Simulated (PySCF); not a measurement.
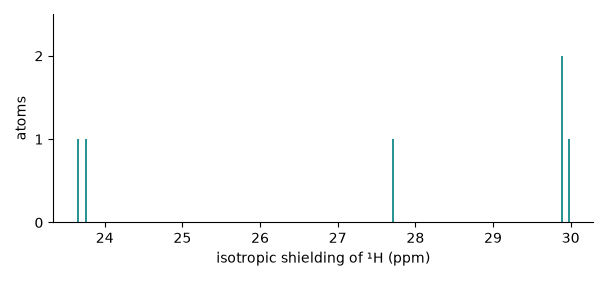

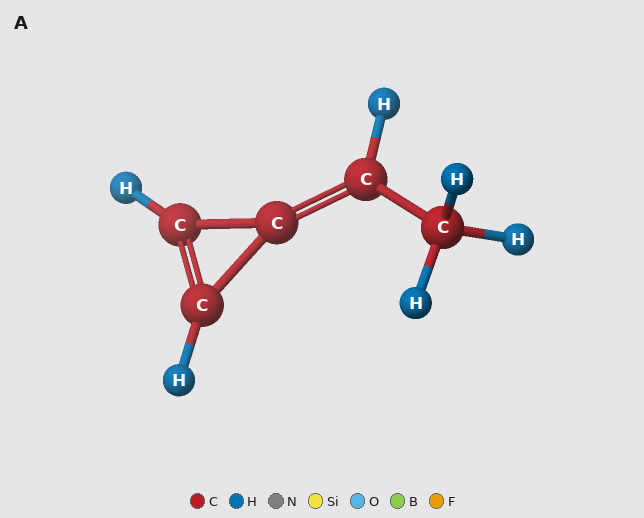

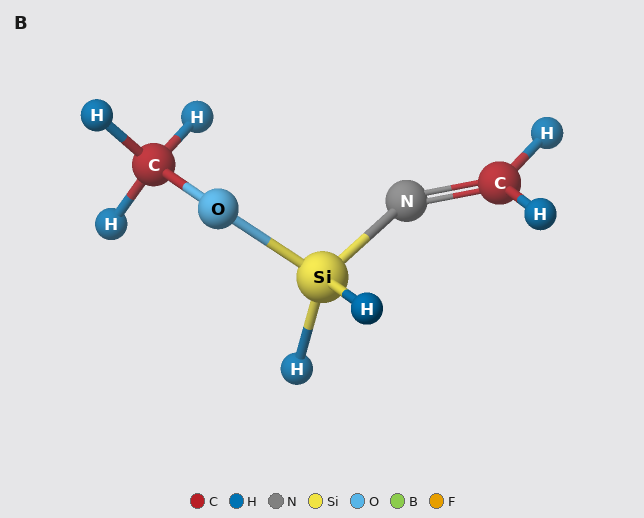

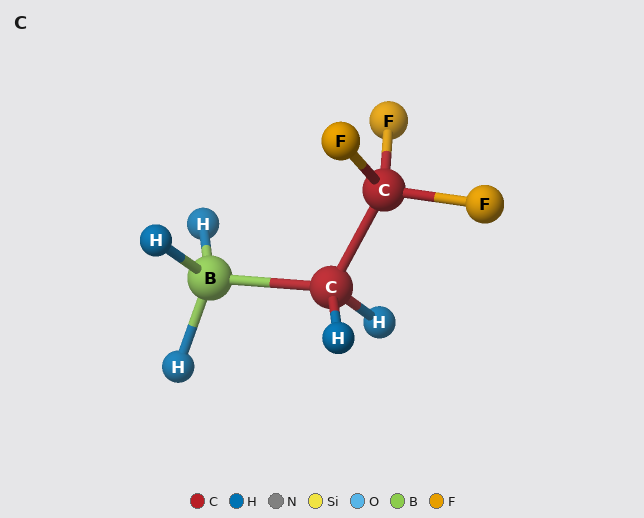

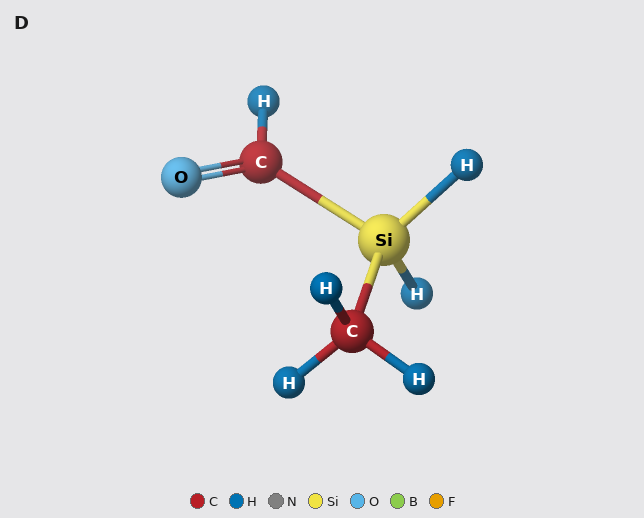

The sticks are computed shieldings of one of the molecules, for one fixed geometry (PBE0-D3(BJ)/def2-SVP) with near-equal lines merged to their mean. Low shielding means a high chemical shift. Method: GIAO WP04/pcSseg-2 NMR shielding, non-relativistic, gas phase (PySCF 2.14.0).

Question: Which molecule gives this pattern?

Answer: A, `CC=C1C=C1`. Its 6 H atoms give lines at 23.65, 23.76, 27.71, 29.89 (2 atoms), 29.97 ppm.

Timing: 4 timed runs behind this (WP04/pcSseg-2 NMR shielding; inputs of 10 to 12 atoms) took 18 to 35 s of wall time each, on one thread (processor not recorded).
